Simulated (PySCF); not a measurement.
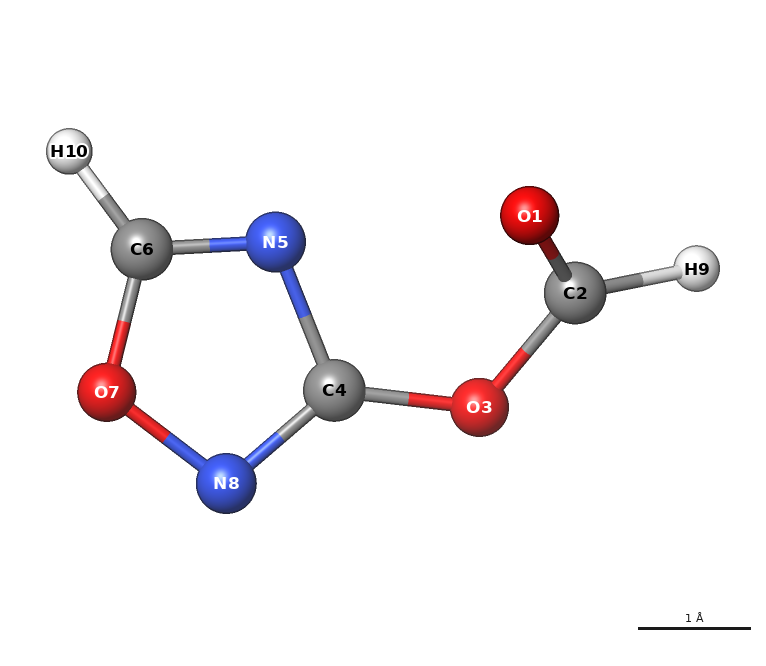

Atoms carry their numbers in the input. Geometry: a distorted geometry made from a computed GFN2-xTB structure, not a minimum.

### What is the geometry at N8?

N8 has 2 neighbours (C4 at 1.30, O7 at 1.35 Å); the arrangement is bent.

### Describe the coordination of atom 2.

C2 has 3 neighbours (O1 at 1.26, O3 at 1.38, H9 at 1.32 Å); the arrangement is trigonal planar.

### How are the neighbours of atom 6 arranged?

C6 has 3 neighbours (N5 at 1.20, O7 at 1.32, H10 at 1.09 Å); the arrangement is trigonal planar.

### How are the neighbours of atom 3 arranged?

O3 has 2 neighbours (C2 at 1.38, C4 at 1.32 Å); the arrangement is bent.

### Which bond is the longest?

C4–N5, 1.440 Å.

### What is the dihedral angle C4–N5–C6–O7?

6° in size, that is syn (eclipsed).

Cost: the PBE0/pcSseg-1 NMR shielding run behind this (10 atoms in its input) needed 20 s (wall time) on one thread (processor not recorded).
